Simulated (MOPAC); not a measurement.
# Run report: C2H5As, geometry relaxation (part 1 of 2)

System: C2H5As, SMILES C1C[AsH]1.
Method: AM1, closed shell (MOPAC 23.2.5).

The geometry comes from this level: GFN2-xTB.

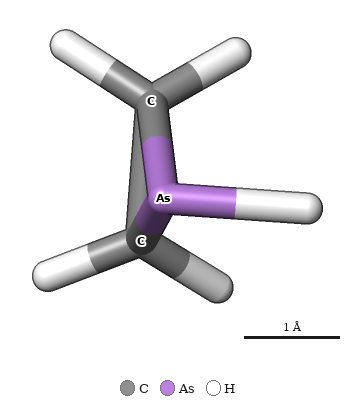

**Figure 1.** The starting structure (stick view, seen at a tilt). Bond lengths as drawn: As–C 1.95 Å, As–H 1.51 Å, C–C 1.49 Å and C–H 1.08 Å.

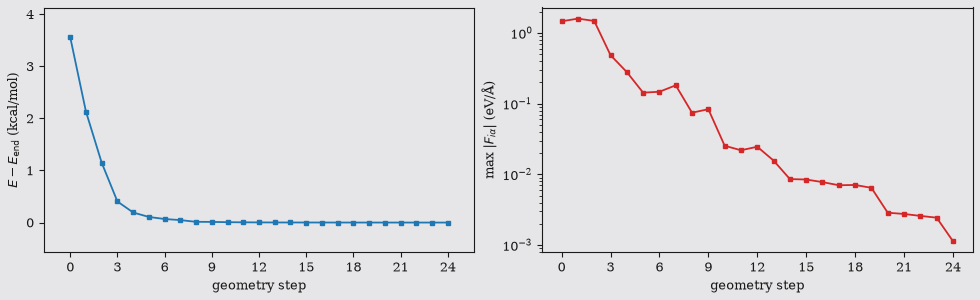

**Figure 2.** Progress of the relaxation, step by step (steps are counted from 0).

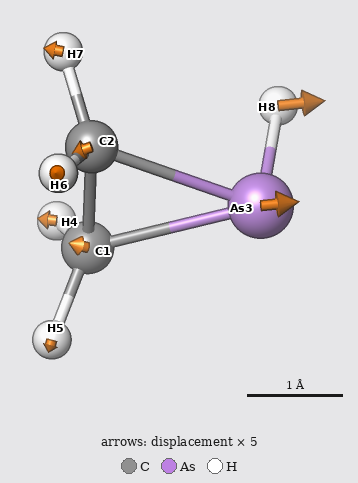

**Figure 3.** The starting structure with the displacements as orange arrows, magnified 5 times (ball-and-stick view, seen at a tilt). The two geometries are laid on each other by the best rigid fit. The largest move after the best rigid fit is that of H8, 0.10 Å. Largest moves by element: H 0.10 Å, As 0.08 Å, C 0.05 Å. Among the contacts that change: C1–As3 1.952 → 2.060 Å, C1–C2 1.492 → 1.457 Å, C1–H4 1.082 → 1.102 Å, As3–H8 1.513 → 1.520 Å. Among the angles that change: C1–As3–C2 45.0° → 41.4°. The energy falls by 3.56 kcal/mol in 24 geometry steps. The largest force component goes from 1.5 to 0.0011 eV/Å. (Atoms are counted from 1 in the order of the input.)

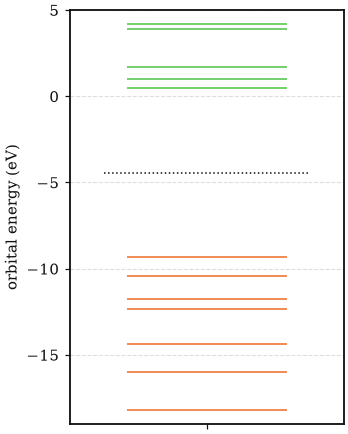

**Figure 4.** Orbital energies near the frontier; the dotted line parts filled from empty levels, and levels within 0.02 eV of each other stand side by side. Highest filled −9.32 eV, lowest empty 0.48 eV, 9.80 eV apart.

The input and output of the run follow.

### The input (input.mop)
```
GNORM=0.1 CYCLES=200 DISP AM1 AUX(PRECISION=6) T=10M THREADS=1
AM1 optimise
C1C[AsH]1
C     -0.676620 +1     0.207790 +1    -0.421270 +1
C      0.678820 +1     0.438250 +1     0.158600 +1
As    -0.399470 +1    -0.775210 +1     1.241690 +1
H     -0.743020 +1    -0.348740 +1    -1.346460 +1
H     -1.369230 +1     1.040500 +1    -0.383240 +1
H      0.868900 +1     1.420960 +1     0.574160 +1
H      1.531290 +1     0.037790 +1    -0.373470 +1
H      0.109320 +1    -2.021350 +1     0.549980 +1
```

Run as:
```bash
mopac input.mop
```

### Log
```
MOPAC v23.2.5
AM1 CALCULATION RESULTS

 *  AM1        - The AM1 Hamiltonian to be used
 *  THREADS=1  - MULTI-THREADING NOT USED
 *  CYCLES=    - DO A MAXIMUM OF 200 STEPS
 *  GNORM      - EXIT WHEN GRADIENT NORM DROPS BELOW 0.100
 *  AUX        - OUTPUT AUXILIARY INFORMATION
 *  DISP       - PRINT DISPERSION AND HYDROGEN BOND ENERGIES
GNORM=0.1 CYCLES=200 DISP AM1 AUX(PRECISION=6) T=10M THREADS=1
 AM1 optimise
 C1C[AsH]1
   ATOM   CHEMICAL          X               Y               Z
  NUMBER   SYMBOL      (ANGSTROMS)     (ANGSTROMS)     (ANGSTROMS)

     1       C         -0.67662000  *   0.20779000  *  -0.42127000  *
     2       C          0.67882000  *   0.43825000  *   0.15860000  *
     3      As         -0.39947000  *  -0.77521000  *   1.24169000  *
     4       H         -0.74302000  *  -0.34874000  *  -1.34646000  *
     5       H         -1.36923000  *   1.04050000  *  -0.38324000  *
     6       H          0.86890000  *   1.42096000  *   0.57416000  *
     7       H          1.53129000  *   0.03779000  *  -0.37347000  *
     8       H          0.10932000  *  -2.02135000  *   0.54998000  *

          CARTESIAN COORDINATES

    NO.       ATOM           X           Y           Z

     1         C         -0.6766      0.2078     -0.4213
     2         C          0.6788      0.4383      0.1586
     3        As         -0.3995     -0.7752      1.2417
     4         H         -0.7430     -0.3487     -1.3465
     5         H         -1.3692      1.0405     -0.3832
     6         H          0.8689      1.4210      0.5742
     7         H          1.5313      0.0378     -0.3735
     8         H          0.1093     -2.0213      0.5500

           Empirical Formula: C2 H5 As  =     8 atoms

      MOLECULAR POINT GROUP   :   Cs

      RHF CALCULATION, NO. OF DOUBLY OCCUPIED LEVELS = 9

          Geometry optimization using EF

          DIAGONAL MATRIX USED AS START HESSIAN

 CYCLE:     1 TIME:   0.004 TIME LEFT: 10.00M  GRAD.:    63.890 HEAT:  34.25665
 CYCLE:     2 TIME:   0.000 TIME LEFT: 10.00M  GRAD.:    68.710 HEAT:  32.82794
 CYCLE:     3 TIME:   0.004 TIME LEFT: 10.00M  GRAD.:    51.413 HEAT:  31.84617
 CYCLE:     4 TIME:   0.000 TIME LEFT: 10.00M  GRAD.:    20.785 HEAT:  31.10155
 CYCLE:     5 TIME:   0.004 TIME LEFT: 10.00M  GRAD.:    14.413 HEAT:  30.88996
 CYCLE:     6 TIME:   0.000 TIME LEFT: 10.00M  GRAD.:     7.000 HEAT:  30.80425
 CYCLE:     7 TIME:   0.004 TIME LEFT: 10.00M  GRAD.:     8.151 HEAT:  30.76490
 CYCLE:     8 TIME:   0.000 TIME LEFT: 10.00M  GRAD.:     8.866 HEAT:  30.74389
 CYCLE:     9 TIME:   0.004 TIME LEFT: 10.00M  GRAD.:     2.987 HEAT:  30.71058
 CYCLE:    10 TIME:   0.000 TIME LEFT: 10.00M  GRAD.:     3.977 HEAT:  30.70927
 CYCLE:    11 TIME:   0.000 TIME LEFT: 10.00M  GRAD.:     1.215 HEAT:  30.70352
 CYCLE:    12 TIME:   0.004 TIME LEFT: 10.00M  GRAD.:     1.014 HEAT:  30.70123
 CYCLE:    13 TIME:   0.000 TIME LEFT: 10.00M  GRAD.:     0.934 HEAT:  30.69937
 CYCLE:    14 TIME:   0.004 TIME LEFT: 10.00M  GRAD.:     0.635 HEAT:  30.69857
 CYCLE:    15 TIME:   0.000 TIME LEFT: 10.00M  GRAD.:     0.452 HEAT:  30.69803
 CYCLE:    16 TIME:   0.004 TIME LEFT: 10.00M  GRAD.:     0.429 HEAT:  30.69771
 CYCLE:    17 TIME:   0.000 TIME LEFT: 10.00M  GRAD.:     0.408 HEAT:  30.69744
 CYCLE:    18 TIME:   0.004 TIME LEFT: 10.00M  GRAD.:     0.383 HEAT:  30.69722
 CYCLE:    19 TIME:   0.004 TIME LEFT: 10.00M  GRAD.:     0.341 HEAT:  30.69700
 CYCLE:    20 TIME:   0.000 TIME LEFT: 10.00M  GRAD.:     0.252 HEAT:  30.69683
 CYCLE:    21 TIME:   0.004 TIME LEFT: 10.00M  GRAD.:     0.149 HEAT:  30.69676
 CYCLE:    22 TIME:   0.000 TIME LEFT: 10.00M  GRAD.:     0.114 HEAT:  30.69672
 CYCLE:    23 TIME:   0.004 TIME LEFT: 10.00M  GRAD.:     0.122 HEAT:  30.69669
 CYCLE:    24 TIME:   0.004 TIME LEFT: 10.00M  GRAD.:     0.117 HEAT:  30.69664
 CYCLE:    25 TIME:   0.000 TIME LEFT: 10.00M  GRAD.:     0.061 HEAT:  30.69661

     GRADIENT =  0.06107 IS LESS THAN CUTOFF =  0.10000

 -------------------------------------------------------------------------------
 GNORM=0.1 CYCLES=200 DISP AM1 AUX(PRECISION=6) T=10M THREADS=1
 AM1 optimise
 C1C[AsH]1

     GEOMETRY OPTIMISED USING EIGENVECTOR FOLLOWING (EF).
     SCF FIELD WAS ACHIEVED

                              AM1 CALCULATION

          FINAL HEAT OF FORMATION =         30.69661 KCAL/MOL =     128.43460 KJ/MOL

          TOTAL ENERGY            =     -10356.67001 KCAL/MOL = ELECTRONIC ENERGY + CORE-CORE REPULSION
          ENERGY OF ATOMS         =      10387.36661 KCAL/MOL
                              SUM =         30.69661 KCAL/MOL
          DISPERSION ENERGY       =          0.00000 KCAL/MOL
                              SUM =         30.69661 KCAL/MOL = FINAL HEAT OF FORMATION

          TOTAL ENERGY            =       -449.10772 EV
          ELECTRONIC ENERGY       =      -1300.68777 EV
          CORE-CORE REPULSION     =        851.58005 EV
          COSMO AREA              =        101.03 SQUARE ANGSTROMS
          COSMO VOLUME            =         86.87 CUBIC ANGSTROMS

          GRADIENT NORM           =          0.06107          =       0.02159 PER ATOM
          IONIZATION POTENTIAL    =          9.320998 EV
          HOMO LUMO ENERGIES (EV) =         -9.321  0.475
          NO. OF FILLED LEVELS    =          9
          MOLECULAR WEIGHT        =        103.9831         POINT GROUP:  Cs

          MOLECULAR DIMENSIONS (Angstroms)

            Atom       Atom       Distance
            H     8    H     5     3.63024
            H     6    H     4     3.08519
            H     7   As     3     2.67827

          SCF CALCULATIONS        =         27

          WALL-CLOCK TIME         =      0.059 SECONDS
          COMPUTATION TIME        =      0.028 SECONDS

   ATOM   CHEMICAL          X               Y               Z
  NUMBER   SYMBOL      (ANGSTROMS)     (ANGSTROMS)     (ANGSTROMS)

     1       C         -0.64840229  *   0.25261868  *  -0.45961932  *
     2       C          0.67473861  *   0.47790072  *   0.10626980  *
     3      As         -0.41119738  *  -0.81583794  *   1.28601090  *
     4       H         -0.72893385  *  -0.32292275  *  -1.39582521  *
     5       H         -1.38631684  *   1.07060103  *  -0.40921256  *
     6       H          0.88906138  *   1.45798735  *   0.56415373  *
     7       H          1.54951470  *   0.06529448  *  -0.42170436  *
     8       H          0.09172453  *  -2.08314632  *   0.61446818  *

                             CARTESIAN COORDINATES

   1    C       -0.648402293     0.252618684    -0.459619318
   2    C        0.674738610     0.477900719     0.106269796
   3   As       -0.411197384    -0.815837942     1.286010902
   4    H       -0.728933847    -0.322922748    -1.395825215
   5    H       -1.386316841     1.070601033    -0.409212557
   6    H        0.889061378     1.457987351     0.564153733
   7    H        1.549514704     0.065294477    -0.421704357
   8    H        0.091724534    -2.083146321     0.614468179

           Empirical Formula: C2 H5 As  =     8 atoms

      MOLECULAR POINT GROUP   :   Cs

                  EIGENVALUES
 -33.85002 -22.74259 -18.21365 -15.97814 -14.35846 -12.35259 -11.78110 -10.44578
  -9.32100   0.47521   0.98757   1.68340   3.87895   4.20533   4.57555   4.78869
   4.91861

              NET ATOMIC CHARGES AND DIPOLE CONTRIBUTIONS

  ATOM NO.   TYPE          CHARGE      No. of ELECS.   s-Pop       p-Pop
    1          C          -0.319302        4.3193     1.24574     3.07356
    2          C          -0.319298        4.3193     1.24574     3.07356
    3         As           0.298884        4.7011     1.89772     2.80339
    4          H           0.112837        0.8872     0.88716
    5          H           0.117938        0.8821     0.88206
    6          H           0.117937        0.8821     0.88206
    7          H           0.112844        0.8872     0.88716
    8          H          -0.121840        1.1218     1.12184
 DIPOLE           X         Y         Z       TOTAL
 POINT-CHG.    -0.521     0.220     1.131     1.265
 HYBRID         0.860    -0.206    -1.930     2.123
 SUM            0.339     0.015    -0.799     0.868

          ATOMIC ORBITAL ELECTRON POPULATIONS

     Atom    s        px        py        pz
    1  C   1.24574   0.99831   1.06109   1.01415
    2  C   1.24574   0.96396   1.04623   1.06336
    3 As   1.89772   1.15164   0.80022   0.85153
    4  H   0.88716
    5  H   0.88206
    6  H   0.88206
    7  H   0.88716
    8  H   1.12184

 *                    *
 * JOB ENDED NORMALLY *
 *                    *

 TOTAL JOB TIME:             0.06 SECONDS

 == MOPAC DONE ==
```

### Trajectory as extended XYZ (Å, eV, eV/Å), 25 frames, from step=0 to step=24
```
8
Properties=species:S:1:pos:R:3:forces:R:3 step=0 energy=1.48551
C    -0.6766    0.2078   -0.4213    0.7800   0.4037   0.0644
C     0.6788    0.4382    0.1586   -0.6643   0.1581  -0.5529
As   -0.3995   -0.7752    1.2417   -0.4236  -1.1847   1.4622
H    -0.7430   -0.3487   -1.3465   -0.0379  -0.2834  -0.7208
H    -1.3692    1.0405   -0.3832   -0.4834   0.5792  -0.0951
H     0.8689    1.4210    0.5742    0.2184   0.7005   0.2046
H     1.5313    0.0378   -0.3735    0.6124  -0.1731  -0.4425
H     0.1093   -2.0213    0.5500   -0.0016  -0.2003   0.0802
8
Properties=species:S:1:pos:R:3:forces:R:3 step=1 energy=1.42355
C    -0.6484    0.2467   -0.4529   -0.4294  -0.6853  -1.5960
C     0.6697    0.4635    0.1043    0.5530   0.8083   0.4823
As   -0.4094   -0.8076    1.2921   -0.0232  -0.2764  -0.0863
H    -0.7391   -0.3541   -1.4444    0.1490   0.9179   1.5741
H    -1.3777    1.0728   -0.4079   -0.0037  -0.0685  -0.0690
H     0.8748    1.4577    0.6073   -0.0554  -0.7780  -0.5679
H     1.5483    0.0364   -0.4157   -0.1323   0.2095   0.0982
H     0.1108   -2.0264    0.5440   -0.0579  -0.1276   0.1647
8
Properties=species:S:1:pos:R:3:forces:R:3 step=2 energy=1.38098
C    -0.6500    0.2510   -0.4953    0.6171   0.6891   1.4804
C     0.6750    0.4801    0.1067   -0.4865  -0.5295  -0.5479
As   -0.4108   -0.8180    1.3055    0.0540   0.1384  -0.6388
H    -0.7399   -0.3327   -1.4028   -0.0098  -0.2435  -0.4436
H    -1.3795    1.0830   -0.4044    0.1029  -0.2416  -0.1622
H     0.8783    1.4475    0.5925    0.0410   0.0035  -0.1525
H     1.5498    0.0371   -0.4249   -0.2885   0.2965   0.2904
H     0.1075   -2.0304    0.5449   -0.0302  -0.1128   0.1741
8
Properties=species:S:1:pos:R:3:forces:R:3 step=3 energy=1.34869
C    -0.6455    0.2487   -0.4541   -0.3242   0.0477  -0.2152
C     0.6717    0.4741    0.1012   -0.0137  -0.1493   0.2460
As   -0.4109   -0.8127    1.2875   -0.0792  -0.0189   0.1342
H    -0.7380   -0.3319   -1.3819    0.0101  -0.1007  -0.1312
H    -1.3776    1.0696   -0.4193   -0.0769   0.0846   0.0462
H     0.8767    1.4364    0.5684    0.1502   0.4860   0.1507
H     1.5439    0.0480   -0.3965    0.3088  -0.1054  -0.2450
H     0.1078   -2.0344    0.5669    0.0249  -0.2440   0.0143
8
Properties=species:S:1:pos:R:3:forces:R:3 step=4 energy=1.33952
C    -0.6493    0.2527   -0.4601   -0.0309  -0.2291  -0.1637
C     0.6703    0.4673    0.1113    0.2799   0.2536   0.0051
As   -0.4096   -0.8119    1.2879   -0.0634  -0.0766   0.0290
H    -0.7377   -0.3366   -1.3922    0.0378   0.0868   0.1073
H    -1.3786    1.0704   -0.4185   -0.1353   0.1579   0.0105
H     0.8791    1.4527    0.5744    0.0332  -0.1543  -0.1199
H     1.5483    0.0467   -0.4147   -0.1087   0.1076   0.0787
H     0.1087   -2.0432    0.5714   -0.0126  -0.1459   0.0531
8
Properties=species:S:1:pos:R:3:forces:R:3 step=5 energy=1.33580
C    -0.6499    0.2507   -0.4619    0.0195   0.0541   0.0198
C     0.6747    0.4732    0.1094   -0.1432  -0.0412  -0.0839
As   -0.4109   -0.8140    1.2894   -0.0035  -0.0283  -0.0914
H    -0.7374   -0.3348   -1.3949    0.0313   0.0789   0.0996
H    -1.3814    1.0783   -0.4160    0.0548  -0.0873  -0.0117
H     0.8811    1.4526    0.5682    0.0611   0.0540  -0.0150
H     1.5477    0.0497   -0.4134    0.0053   0.0514   0.0104
H     0.1080   -2.0509    0.5758   -0.0254  -0.0815   0.0722
```
